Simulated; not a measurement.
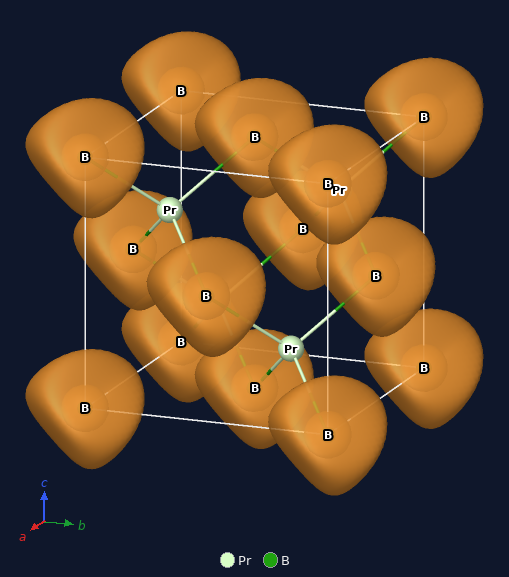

PrB. Isosurface of the electron localisation function at 0.6 (orange), seen slightly off an axis. Only the valence region is drawn (cores and ρ < 0.01 e/Å³ removed). Sticks mark near contacts.

Space group F-43m; a structure generated by program, which may or may not match a known phase; computed without spin polarisation; no Hubbard U on the f states and no spin–orbit coupling.

Level of theory: DFT PBE, scalar-relativistic, plane waves, PAW; 4f electrons in the core of a trivalent norm-conserving potential.

Core electrons are replaced by pseudopotentials, and the valence fields are smoothed inside the atomic spheres.

**Where are the electrons localised?**

At this value the surface marks out four regions wrapped around B (the valence shell of each), counted in one cell of 8 atoms. Regions shared between cells count once.

Values along some short contacts:
Pr–B (2.59 Å): the ELF peaks at about 0.75 in the valence shell of B, 0.8 Å from its nucleus, and drops to about 0.25 between the two atoms.

Cost: the PBE cell relaxation behind this (2 atoms in its input) took 62 s on one thread of Intel Xeon at 2.5 GHz (Skylake/Cascade Lake), with a peak memory of 0.53 GiB. The host was shared, so the time is rough. The program was a development build.
